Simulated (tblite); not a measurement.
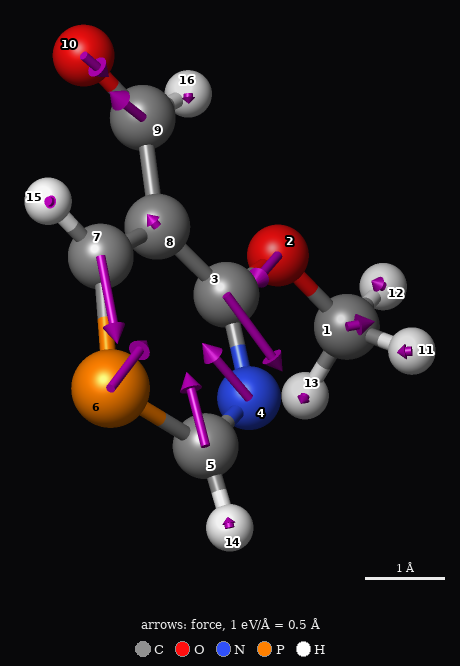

Starting geometry of C₆H₆NO₂P with the computed forces as purple arrows. A ball-and-stick model, seen from a free direction.

Method: GFN2-xTB geometry optimisation, gas phase (tblite 0.8.0). 

**Is this structure relaxed? If not, where do the atoms go?**

It isn't relaxed: the largest force vector, on C3, is 2.56 eV/Å. The final displacements follow the starting forces only in part (cosine between the two patterns 0.65). The energy falls by 0.439 eV in 16 geometry steps. The atom that moves furthest after the best rigid fit is H14 (0.096 Å). Largest moves by element: H 0.096 Å, C 0.095 Å, P 0.055 Å, N 0.051 Å, O 0.041 Å. Some distances before and after: P6–C7 1.837 → 1.737 Å, C5–P6 1.817 → 1.745 Å, C3–N4 1.380 → 1.322 Å, O2–C3 1.391 → 1.338 Å. Among the angles between lasting bonds that change: C8–C7–H15 120.7° → 116.0°, C8–C9–H16 118.1° → 113.8°, H11–C1–H12 106.8° → 110.5°.

Run time: the GFN2-xTB geometry optimisation behind this (16 atoms in its input) took 0.12 s (wall time) on one thread of Arm Neoverse V1, with a peak memory of 0.23 GiB. The host was shared with other jobs, which can slow a run.
